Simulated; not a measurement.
# Zr2WS4: a trial structure relaxed, part 2 of 3

The task: take a trial cell of Zr2WS4 to zero force and stress.

DFT PBE, scalar-relativistic, plane waves, PAW. The steps go on from the part before.

## (3) Rough relaxation on the coarse mesh

Contents of input.yaml:

```yaml
crystal:
  lattice:
    - [0.0, 4.32697007, 4.32697007]
    - [4.32697007, 0.0, 4.32697007]
    - [4.32697007, 4.32697007, 0.0]
  atoms:
    - { symbol: Zr, position: [0.75, 0.75, 0.75] }
    - { symbol: Zr, position: [0.25, 0.25, 0.25] }
    - { symbol: W, position: [0.5, 0.5, 0.5] }
    - { symbol: S, position: [0.91319917, 0.91319917, 0.91319917] }
    - { symbol: S, position: [0.91319917, 0.91319917, 0.2604025] }
    - { symbol: S, position: [0.91319917, 0.2604025, 0.91319917] }
    - { symbol: S, position: [0.2604025, 0.91319917, 0.91319917] }
basis:
  ecutwfc: 420
kpoints:
  mp_grid: { grid: [4, 4, 4] }
hamiltonian:
  xc: pbe
scf:
  occupations: { method: gaussian, width: 0.1 }
  lower_state_search: "off"
output:
  forces: true
  stress: true
  eigenvalues: true
  populations: true
magnetization:
  spin_polarized: true
relax:
  adjacent_minimum: "off"
  f_tol: 0.04
  max_steps: 70
  cell: { stress_tol: 0.4 }
```

The run is started by

```console
$ dft run input.yaml --threads 1 --pin off --max-ram 2560MiB --backend cpu --events-out ev --progress --plain --runs-dir out
```

What it wrote:

```text
Warning: RAYON_NUM_THREADS=1 ignored (pool sized by the plan → 1); use --threads N
band count auto-derived: 42 (N_el = 62.0; filled up to band 31; 38 by the electrons, moments and atoms)
Engine: dft, x86_64-unknown-linux-gnu
Pseudopotentials: kind: paw
Pseudopotential: Zr, paw, valence charge 12, recommended cutoff 420 eV (normal), Zr.paw
Pseudopotential: W, paw, valence charge 14, recommended cutoff 420 eV (normal), W.paw
Pseudopotential: S, paw, valence charge 6, recommended cutoff 420 eV (normal), S.paw
Functional definition: PBE
  parameter kappa = 0.804
  parameter beta = 0.06672455060314922
  exchange = pbe_x(kappa = kappa, mu = beta*pi^2/3)
  correlation = pbe_c(beta = beta)
Crystal: 7 atoms, lattice volume = 162.025 Å³
Basis set: ecut = 420 eV, 3143 PW (Γ), exchange–correlation on 90×90×90 points (8 copies of the dense FFT grid, shifted against one another)
Bands: 42, of which v1, the nominal top of the filled ones, is band 31 counted from 1 (30 counted from 0)
Symmetry: 24 space group operations
Space group: F-43m (ITA 216), of the structure as read, at distance tolerance 5.5e-5 Å
k-points: 8 of 64 (time reversal used)
Non-local potential: Zr, projectors of the file, l = 0: 3, l = 1: 2, l = 2: 2, l = 3: 2
Non-local potential: W, projectors of the file, l = 0: 3, l = 1: 2, l = 2: 2, l = 3: 1
Non-local potential: S, projectors of the file, l = 0: 2, l = 1: 2, l = 2: 2
PAW form: soft (Blöchl's): semilocal exchange-correlation on the pseudo side does not see the compensation charge
PAW one-centre angular grid: Zr, 590 points (default); XC on 64 Gauss nodes
PAW one-centre angular grid: W, 590 points (default); XC on 64 Gauss nodes
PAW one-centre angular grid: S, 110 points (default); XC on 64 Gauss nodes
Initial density: superposition of atomic densities (chi_scale 0.1, normalization cell, long waves kept (reshape's long-wave potential 0.00 eV rms))
Initial wavefunctions: pseudopotential atomic-orbital guess
Functional: x = pbe(κ = 0.804, μ = 0.2195149727645171), c = pbe(β = 0.06672455060314922)
SCF iter   1: F=—  HF=-22358.327835 eV  |F-HF|=—  |Δ(HF+E_count)|=         —  Δρ=7.17e-2 (↑7.17e-2 ↓7.17e-2)  dr2=1.11e2  dr2_m=0.00e0  M=0.000 μB ∫|m|=0.000 μB  β_m=0.30  ethr=3.10e-3  ⟨swp⟩=6.1  Hψ=1425  notcnv=0
preconditioner: auto → Kerker (q_TF=auto, 2.325 Å⁻¹)  [metal: Δε(μ)=0.044 eV  Ē_g=5.832 eV  σ=0.100 eV  W_gap=0.24  n_scr=26 (ndim 8)  ℏωp=17.5 eV  f_vac=0.000  D(μ)=13.65/eV (n_scr^D=168)]
spin=Collinear: Kerker preconditioning applied to the charge; magnetization (m = ρ↑ − ρ↓) channel mixes plain (no charge-response kernel on spin).
SCF iter   2: F=—  HF=-22351.447796 eV  |F-HF|=—  |Δ(HF+E_count)|=    6.88e0  Δρ=4.02e-2 (↑4.02e-2 ↓4.02e-2)  dr2=4.21e1  dr2_m=0.00e0  M=0.000 μB ∫|m|=0.000 μB  β_m=0.27  ethr=3.10e-3  ⟨swp⟩=3.5  Hψ=792  notcnv=0  defer=15
SCF iter   3: F=—  HF=-22349.499876 eV  |F-HF|=—  |Δ(HF+E_count)|=    1.95e0  Δρ=1.68e-2 (↑1.68e-2 ↓1.68e-2)  dr2=5.38e0  dr2_m=0.00e0  M=0.000 μB ∫|m|=0.000 μB  β_m=0.31  ethr=3.10e-3  ⟨swp⟩=3.1  Hψ=526  notcnv=0  defer=17
SCF iter   4: F=—  HF=-22348.920689 eV  |F-HF|=—  |Δ(HF+E_count)|=   5.79e-1  Δρ=7.94e-3 (↑7.94e-3 ↓7.94e-3)  dr2=1.05e0  dr2_m=0.00e0  M=0.000 μB ∫|m|=0.000 μB  β_m=0.38  ethr=3.10e-3  ⟨swp⟩=2.2  Hψ=470  notcnv=0  defer=17
SCF iter   5: F=—  HF=-22340.100877 eV  |F-HF|=—  |Δ(HF+E_count)|=    8.82e0  Δρ=7.26e-2 (↑7.26e-2 ↓5.59e-2)  dr2=5.29e0  dr2_m=5.82e0  M=12.673 μB ∫|m|=12.674 μB  ethr=1.69e-3  ⟨swp⟩=2.1  Hψ=479  notcnv=0  defer=15
Mixer restart at iter 5: flushing history
SCF iter   6: F=—  HF=-22348.018294 eV  |F-HF|=—  |Δ(HF+E_count)|=         —  Δρ=2.42e-2 (↑2.08e-2 ↓2.42e-2)  dr2=6.98e-1  dr2_m=6.33e-1  M=7.917 μB ∫|m|=7.919 μB  β_m=0.38  ethr=1.69e-3  ⟨swp⟩=4.0  Hψ=1671  notcnv=0  defer=52
SCF iter   7: F=—  HF=-22348.394710 eV  |F-HF|=—  |Δ(HF+E_count)|=   3.76e-1  Δρ=1.74e-2 (↑1.60e-2 ↓1.74e-2)  dr2=2.37e-1  dr2_m=3.69e-1  M=7.421 μB ∫|m|=7.423 μB  β_m=0.69  ethr=1.13e-3  ⟨swp⟩=2.6  Hψ=912  notcnv=0  defer=63
SCF iter   8: F=—  HF=-22348.843579 eV  |F-HF|=—  |Δ(HF+E_count)|=   4.49e-1  Δρ=9.99e-3 (↑9.82e-3 ↓9.99e-3)  dr2=6.35e-2  dr2_m=1.35e-1  M=6.127 μB ∫|m|=6.133 μB  β_m=0.84  ethr=3.83e-4  ⟨swp⟩=2.4  Hψ=1025  notcnv=0  defer=65
SCF iter   9: F=—  HF=-22349.068571 eV  |F-HF|=—  |Δ(HF+E_count)|=   2.25e-1  Δρ=6.72e-3 (↑6.72e-3 ↓4.17e-3)  dr2=1.14e-1  dr2_m=3.85e-2  M=5.249 μB ∫|m|=5.349 μB  β_m=0.92  ethr=1.02e-4  ⟨swp⟩=2.4  Hψ=1209  notcnv=0  defer=68
SCF iter  10: F=—  HF=-22349.148186 eV  |F-HF|=—  |Δ(HF+E_count)|=   7.96e-2  Δρ=3.12e-3 (↑2.07e-3 ↓3.12e-3)  dr2=5.72e-2  dr2_m=6.49e-3  M=4.509 μB ∫|m|=4.967 μB  β_m=0.95  ethr=1.02e-4  ⟨swp⟩=2.2  Hψ=1151  notcnv=0  defer=70
SCF iter  11: F=—  HF=-22349.164121 eV  |F-HF|=—  |Δ(HF+E_count)|=   1.59e-2  Δρ=2.15e-3 (↑2.12e-3 ↓2.15e-3)  dr2=7.58e-3  dr2_m=6.23e-3  M=4.436 μB ∫|m|=4.776 μB  β_m=0.98  ethr=9.23e-5  ⟨swp⟩=2.2  Hψ=811  notcnv=0  defer=45
SCF iter  12: F=—  HF=-22349.186690 eV  |F-HF|=—  |Δ(HF+E_count)|=   2.26e-2  Δρ=2.28e-3 (↑1.86e-3 ↓2.28e-3)  dr2=8.02e-3  dr2_m=5.89e-3  M=4.227 μB ∫|m|=4.486 μB  β_m=0.25  ethr=1.22e-5  ⟨swp⟩=2.0  Hψ=1109  notcnv=0  defer=45
SCF iter  13: F=—  HF=-22349.208383 eV  |F-HF|=—  |Δ(HF+E_count)|=   2.17e-2  Δρ=3.18e-3 (↑1.94e-3 ↓3.18e-3)  dr2=1.84e-2  dr2_m=9.01e-3  M=3.910 μB ∫|m|=4.244 μB  β_m=0.99  ethr=1.22e-5  ⟨swp⟩=2.1  Hψ=1151  notcnv=0  defer=38
SCF iter  14: F=—  HF=-22349.255058 eV  |F-HF|=—  |Δ(HF+E_count)|=   4.67e-2  Δρ=5.48e-3 (↑2.51e-3 ↓5.48e-3)  dr2=1.30e-1  dr2_m=1.84e-2  M=3.363 μB ∫|m|=4.498 μB  β_m=1.00  ethr=1.22e-5  ⟨swp⟩=2.2  Hψ=1220  notcnv=0  defer=26  recentre
SCF iter  15: F=—  HF=-22349.219800 eV  |F-HF|=—  |Δ(HF+E_count)|=   3.53e-2  Δρ=4.78e-3 (↑2.08e-3 ↓4.78e-3)  dr2=8.23e-2  dr2_m=1.47e-2  M=3.757 μB ∫|m|=4.275 μB  β_m=0.19  ethr=1.22e-5  ⟨swp⟩=2.0  Hψ=1195  notcnv=0  defer=29
SCF iter  16: F=—  HF=-22349.239295 eV  |F-HF|=—  |Δ(HF+E_count)|=   1.95e-2  Δρ=3.99e-3 (↑2.34e-3 ↓3.99e-3)  dr2=3.32e-2  dr2_m=1.38e-2  M=3.497 μB ∫|m|=4.418 μB  β_m=0.06  ethr=1.22e-5  ⟨swp⟩=2.0  Hψ=1119  notcnv=0  defer=30
SCF iter  17: F=—  HF=-22349.267243 eV  |F-HF|=—  |Δ(HF+E_count)|=   2.79e-2  Δρ=4.65e-3 (↑1.84e-3 ↓4.65e-3)  dr2=8.37e-2  dr2_m=1.29e-2  M=3.202 μB ∫|m|=4.620 μB  β_m=0.06  ethr=1.22e-5  ⟨swp⟩=2.0  Hψ=1080  notcnv=0  defer=30
SCF iter  18: F=—  HF=-22349.297904 eV  |F-HF|=—  |Δ(HF+E_count)|=   3.07e-2  Δρ=1.61e-3 (↑1.61e-3 ↓9.79e-4)  dr2=2.66e-3  dr2_m=1.85e-3  M=2.912 μB ∫|m|=5.036 μB  β_m=0.25  ethr=1.22e-5  ⟨swp⟩=2.6  Hψ=1323  notcnv=0  defer=30
SCF iter  19: F=—  HF=-22349.282467 eV  |F-HF|=—  |Δ(HF+E_count)|=   1.54e-2  Δρ=1.78e-3 (↑1.78e-3 ↓1.65e-3)  dr2=1.16e-3  dr2_m=4.09e-3  M=3.132 μB ∫|m|=4.766 μB  β_m=0.63  ethr=4.28e-6  ⟨swp⟩=2.2  Hψ=1243  notcnv=0  defer=31
SCF iter  20: F=—  HF=-22349.289603 eV  |F-HF|=—  |Δ(HF+E_count)|=   7.14e-3  Δρ=2.44e-3 (↑2.44e-3 ↓2.19e-3)  dr2=2.09e-3  dr2_m=7.51e-3  M=2.665 μB ∫|m|=5.338 μB  β_m=0.72  ethr=1.87e-6  ⟨swp⟩=3.4  Hψ=1821  notcnv=0  defer=33
SCF iter  21: F=—  HF=-22349.299083 eV  |F-HF|=—  |Δ(HF+E_count)|=   9.48e-3  Δρ=9.21e-4 (↑9.21e-4 ↓8.80e-4)  dr2=8.27e-4  dr2_m=1.14e-3  M=2.949 μB ∫|m|=4.955 μB  β_m=0.78  ethr=1.87e-6  ⟨swp⟩=3.2  Hψ=1606  notcnv=0  defer=37
SCF iter  22: F=—  HF=-22349.299535 eV  |F-HF|=—  |Δ(HF+E_count)|=   4.52e-4  Δρ=9.02e-4 (↑8.89e-4 ↓9.02e-4)  dr2=4.71e-4  dr2_m=1.15e-3  M=2.939 μB ∫|m|=4.958 μB  β_m=0.64  ethr=1.33e-6  ⟨swp⟩=1.6  Hψ=738  notcnv=0  defer=37
SCF iter  23: F=—  HF=-22349.302808 eV  |F-HF|=—  |Δ(HF+E_count)|=   3.27e-3  Δρ=3.59e-4 (↑3.59e-4 ↓3.49e-4)  dr2=5.10e-5  dr2_m=1.80e-4  M=2.864 μB ∫|m|=5.046 μB  β_m=0.82  ethr=7.60e-7  ⟨swp⟩=2.4  Hψ=1150  notcnv=0  defer=37
SCF iter  24: F=—  HF=-22349.303445 eV  |F-HF|=—  |Δ(HF+E_count)|=   6.38e-4  Δρ=3.38e-5 (↑3.38e-5 ↓3.00e-5)  dr2=6.26e-7  dr2_m=1.41e-6  M=2.823 μB ∫|m|=5.093 μB  β_m=0.91  ethr=8.22e-8  ⟨swp⟩=2.9  Hψ=1235  notcnv=0  defer=38
SCF iter  25: F=—  HF=-22349.303440 eV  |F-HF|=—  |Δ(HF+E_count)|=   5.56e-6  Δρ=8.27e-6 (↑8.27e-6 ↓5.35e-6)  dr2=2.42e-7  dr2_m=4.84e-8  M=2.820 μB ∫|m|=5.096 μB  β_m=0.96  ethr=1.01e-9  ⟨swp⟩=2.6  Hψ=1242  notcnv=0  defer=38
iter 26 did not close the SCF: its close was put off for a magnetic moment that had not settled (scf_convergence_deferred on its scf_iter line)
SCF iter  26: F=-22349.303440 eV  HF=-22349.303440 eV  |F-HF|=3.31e-9  |Δ(HF+E_count)|=   7.26e-8  Δρ=2.55e-6 (↑2.55e-6 ↓2.47e-6)  dr2=1.93e-8  dr2_m=7.36e-9  M=2.819 μB ∫|m|=5.096 μB  β_m=0.98  ethr=1.61e-10  ⟨swp⟩=9.4  Hψ=2947  notcnv=0
iter 27 did not close the SCF: its close was put off until two iterations running show no level that it waits for move by more than its bar (scf_convergence_deferred on its scf_iter line)
SCF iter  27: F=-22349.303440 eV  HF=-22349.303440 eV  |F-HF|=3.40e-9  |Δ(HF+E_count)|=   1.51e-8  Δρ=1.13e-6 (↑7.98e-7 ↓1.13e-6)  dr2=6.84e-9  dr2_m=8.63e-10  M=2.819 μB ∫|m|=5.095 μB  β_m=0.99  ethr=3.12e-11  ⟨swp⟩=2.0  Hψ=2076  notcnv=0
SCF iter  28: F=-22349.303440 eV  HF=-22349.303440 eV  |F-HF|=1.65e-9  |Δ(HF+E_count)|=   1.83e-9  Δρ=5.93e-7 (↑2.65e-7 ↓5.93e-7)  dr2=2.29e-9  dr2_m=1.55e-10  M=2.819 μB ∫|m|=5.095 μB  ethr=1.10e-11  ⟨swp⟩=1.5  Hψ=1541  notcnv=0
SCF 1 converged in 28 iterations: F = -22349.303440 eV  dr2 = 2.29e-9
relax step   1: F+E_penalty+E_count = -22349.30343994 eV  Δ(F+E_penalty+E_count) = +0.000e0 eV  max|allowed force component| = 4.030e0 eV/Å  Δτ_max = 0.0000 Å  P = +3.632 GPa  Ω = 162.025 Å³  (28 SCF iters, dr2 threshold 1.00e-7 eV, accepted)
[... from here on, the SCF cycles and remarks between the steps are left out ...]
relax step   2: F+E_penalty+E_count = -22350.89995016 eV  Δ(F+E_penalty+E_count) = -1.597e0 eV  max|allowed force component| = 1.525e0 eV/Å  Δτ_max = 0.1032 Å  P = +8.182 GPa  Ω = 150.937 Å³  energy of the carried Pulay correction = +1.376e-3 eV  (10 SCF iters, dr2 threshold 7.00e-7 eV, accepted)
relax step   3: F+E_penalty+E_count = -22351.67232244 eV  Δ(F+E_penalty+E_count) = -7.724e-1 eV  max|allowed force component| = 7.605e-1 eV/Å  Δτ_max = 0.0462 Å  P = +4.107 GPa  Ω = 162.250 Å³  energy of the carried Pulay correction = -2.699e-5 eV  (10 SCF iters, dr2 threshold 7.00e-7 eV, accepted)
relax step   4: F+E_penalty+E_count = -22352.04043681 eV  Δ(F+E_penalty+E_count) = -3.681e-1 eV  max|allowed force component| = 2.434e-1 eV/Å  Δτ_max = 0.0487 Å  P = +1.089 GPa  Ω = 175.387 Å³  energy of the carried Pulay correction = -1.538e-3 eV  (11 SCF iters, dr2 threshold 7.00e-7 eV, accepted)
relax step   5: F+E_penalty+E_count = -22352.07427203 eV  Δ(F+E_penalty+E_count) = -3.384e-2 eV  max|allowed force component| = 1.177e-1 eV/Å  Δτ_max = 0.0431 Å  P = -0.454 GPa  Ω = 186.553 Å³  energy of the carried Pulay correction = -2.733e-3 eV  (12 SCF iters, dr2 threshold 7.00e-7 eV, accepted)
relax step   6: F+E_penalty+E_count = -22352.08686381 eV  Δ(F+E_penalty+E_count) = -1.259e-2 eV  max|allowed force component| = 4.624e-3 eV/Å  Δτ_max = 0.0154 Å  P = -0.004 GPa  Ω = 182.622 Å³  energy of the carried Pulay correction = -2.321e-3 eV  (9 SCF iters, dr2 threshold 7.00e-7 eV, accepted)
relax step   7: F+E_penalty+E_count = -22352.08969497 eV  Δ(F+E_penalty+E_count) = -2.831e-3 eV  max|allowed force component| = 5.042e-3 eV/Å  Δτ_max = 0.0000 Å  P = +0.003 GPa  Ω = 182.622 Å³  stress off target by 3.47e-3 GPa  SCF on the basis re-selected at this cell (its energy is not comparable with the rows above)  (6 SCF iters)
basis re-selected at this cell: Δ(F+E_penalty+E_count) = -2.831e-3 eV, ΔP = +0.007 GPa vs the last step (what re-selecting the basis moved, of the pressure what is left beyond the Pulay correction that the steps carried, after the strain that the cell walked since its last selection, with what the two solves' SCF thresholds leave and, on support functions, any second-order correction that the steps lacked; it is no measure of the basis error at this ecutwfc). This SCF's stress stands 3.47e-3 GPa from its target on what of the cell is left free (relax.cell.stress_tol is 4.00e-1 GPa) and its largest allowed force component is 5.04e-3 eV/Å (relax.f_tol is 4.00e-2 eV/Å): within both
SCF converged after 6 iterations
Magnetization: 3.7220 μB (32.8610 up, 29.1390 down)
Absolute magnetization: 5.6332 μB (∫|ρ↑−ρ↓|, with the PAW one-centre terms)
Spin contamination: 1.0434 ħ² per cell (⟨S²⟩ above its minimum at these occupations)
Per-site moments (μB) at R_I (Å): [(0.015253317671750246, 0.953177754918461), (-0.8322575538797737, 1.5213330889682355), (3.8860868012010488, 1.5729234438372517), (0.04608916496730605, 0.953177754918461), (0.046089164967306036, 0.953177754918461), (0.046089164967306126, 0.953177754918461), (0.04608916496730603, 0.953177754918461)]
Free energy (F): -22352.089695 eV
Harris-Foulkes:  -22352.089695 eV  (|F-HF|=2.06e-9)
Internal energy: -22352.026800 eV  (E = F + TS)
E sigma→0 (E₀):  -22352.058248 eV
Entropy (-TS):   -0.062895 eV (-8.985 meV/atom)
Fermi energy:    7.448164 eV
--- Per-component energies (eV) ---
  E_band       = -606.191547
  E_kinetic    = 1530.632210
  E_local      = -3460.460328  (includes V_loc(G=0)·N_el)
  E_nonlocal   = 284.460479
  E_hartree    = 1151.598053
  E_xc         = -968.188743
  E_vxc        = -956.492748  (∫ρ·V_xc dr)
  E_paw        = -16873.380821  (= ΣΔE_a)
  E_vpaw       = -307.526748  (= ΣTr[D̂ρ^β])
  E_aug_tail   = -0.000002  (compensation charges beyond the density's cutoff)
  E_ewald      = -4016.687649
  E_smearing   = -0.062895  (= −TS)
  E_closure    = 0.000000  (closes the sum)
  Σ components = -22352.089695   (vs F -22352.089695, Δ=0.00e0)
--- Forces (eV/Å), atoms counted from 1 ---
  atom   1  Zr     0.00000000    -0.00000000    -0.00000000
  atom   2  Zr     0.00000000    -0.00000000     0.00000000
  atom   3  W     -0.00000000     0.00000000    -0.00000000
  atom   4  S     -0.00504159    -0.00504159    -0.00504159
  atom   5  S      0.00504159     0.00504159    -0.00504159
  atom   6  S      0.00504159    -0.00504159     0.00504159
  atom   7  S     -0.00504159     0.00504159     0.00504159
  max |Σ_I F_I| component: 4.23e-16 eV/Å
--- Stress (GPa, compression-positive) ---
        0.003467       0.000000       0.000000
        0.000000       0.003467      -0.000000
        0.000000      -0.000000       0.003467
  P = ⅓ Tr σ = 0.0035 GPa (0.035 kbar)
--- Band table (eV; the first three rows and the last of 16) ---
  k-point 0 ↑: bands = ["-66.9027", "-43.0205", "-40.5437", "-31.3589", "-31.3589", "-31.3589", "-20.8842", "-20.8842", "-20.8842", "-18.8336", "-18.8336", "-18.8336", "-7.0179", "-4.1978", "-4.1978", "-4.1978", "1.3781", "3.2887", "3.2887", "3.2887", "3.4809", "3.4809", "5.2053", "6.0395", "6.0395", "6.0395", "6.7876", "6.7876", "6.7876", "7.2669", "7.2669", "7.4780", "7.4780", "7.4780", "8.6186", "8.6186", "8.6186", "8.6557", "8.6557", "10.0506", "10.1002", "10.1002"]
[... 3 lines left out ...]
--- Relaxed structure (6 steps of the walk, 6 accepted, 1 SCFs on fresh bases) ---
  F+E_penalty+E_count = -22352.08969497 eV   max|allowed force component| = 5.042e-3 eV/Å   (the final SCF, on the basis selected at the relaxed cell)
  cell:  # Å, volume = 182.6218 Å³
    - [-2.034761031615306e-32, 4.503057704109657, 4.503057704109657]
    - [4.503057704109657, -1.3715501029164842e-33, 4.503057704109657]
    - [4.503057704109657, 4.503057704109657, -1.4848809174454806e-32]
  atoms:
    - { symbol: Zr, position: [0.75, 0.75, 0.75] }
    - { symbol: Zr, position: [0.25000000000000006, 0.25000000000000006, 0.25000000000000006] }
    - { symbol: W, position: [0.5, 0.5, 0.5] }
    - { symbol: S, position: [0.8981329972299936, 0.8981329972299936, 0.8981329972299936] }
    - { symbol: S, position: [0.8981329972299936, 0.8981329972299936, 0.3056010083100189] }
    - { symbol: S, position: [0.8981329972299936, 0.3056010083100189, 0.8981329972299937] }
    - { symbol: S, position: [0.3056010083100189, 0.8981329972299936, 0.8981329972299937] }
--- Löwdin populations: 7 sites ---
  site symbol       q [e]    m [muB]
     0     Zr     11.7577     0.0543
     1     Zr     11.2310    -1.0137
     2      W     13.6830     4.3969
     3      S      6.2120     0.0585
     4      S      6.2120     0.0585
     5      S      6.2120     0.0585
     6      S      6.2120     0.0585
  spilling = 0.007748 (of n_electrons = 62.000000)
```

Wall time 81 s (1 thread of Intel Xeon Platinum 8488C (Sapphire Rapids), shared host); peak memory 0.55 GiB.

The steps of the relaxation:

```csv
step,E - E(step 1) (eV/cell),largest force component (eV/Å),pressure (GPa),volume (Å³)
1,0.0000,4.0303,3.63,162.02
2,-1.5965,1.5253,8.18,150.94
3,-2.3689,0.7605,4.11,162.25
4,-2.7370,0.2434,1.09,175.39
5,-2.7708,0.1177,-0.45,186.55
6,-2.7834,0.0046,0.00,182.62
7,-2.7863,0.0050,0.00,182.62
```

Step 1 is the start. Step 7 repeats the geometry before it on a plane-wave basis chosen anew for that cell, so its energy need not be comparable with the rows above.

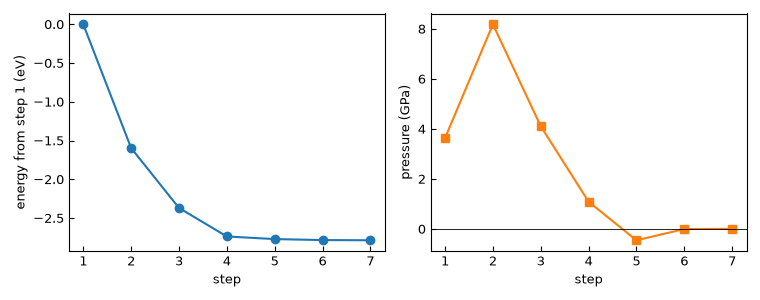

Energy and pressure along the relaxation.

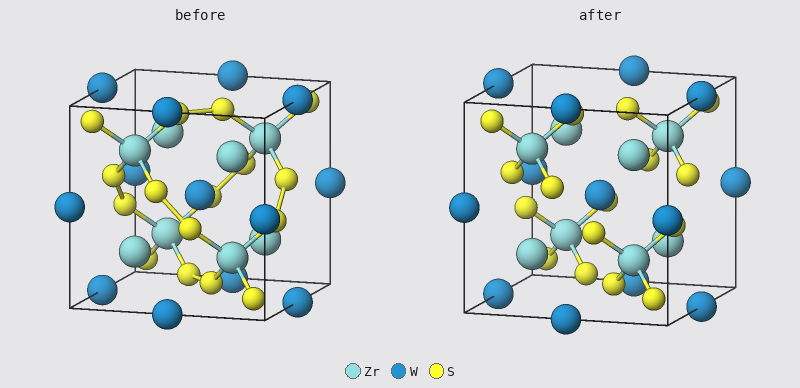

The structure before (left) and after (right) the relaxation, drawn at the same scale.

Lengths and angles in the start's conventional setting:

|  | before | after | change |
| --- | --- | --- | --- |
| a (Å) | 8.654 | 9.006 | +4.1 % |
| b (Å) | 8.654 | 9.006 | +4.1 % |
| c (Å) | 8.654 | 9.006 | +4.1 % |
| volume (Å³/atom) | 23.15 | 26.09 | +12.7 % |
| shortest distance (Å) | 2.125 | 2.311 | +8.8 % |
| space group (0.01 Å) | F-43m | F-43m | same |

Forces and stress were held to the start's 24 operations: a distortion of lower symmetry was not tested.

By site:

| atom | moment in the atom's sphere (μB) | Löwdin electrons |
| --- | --- | --- |
| Zr1 | 0.02 | 11.76 |
| Zr2 | -0.83 | 11.23 |
| W3 | 3.89 | 13.68 |
| S4 | 0.05 | 6.21 |
| S5 | 0.05 | 6.21 |
| S6 | 0.05 | 6.21 |
| S7 | 0.05 | 6.21 |

The Löwdin counts miss 0.48 of the 62 electrons, which the atomic orbitals do not span, so they are no charges.

(Part 2 of 3 ends here.)
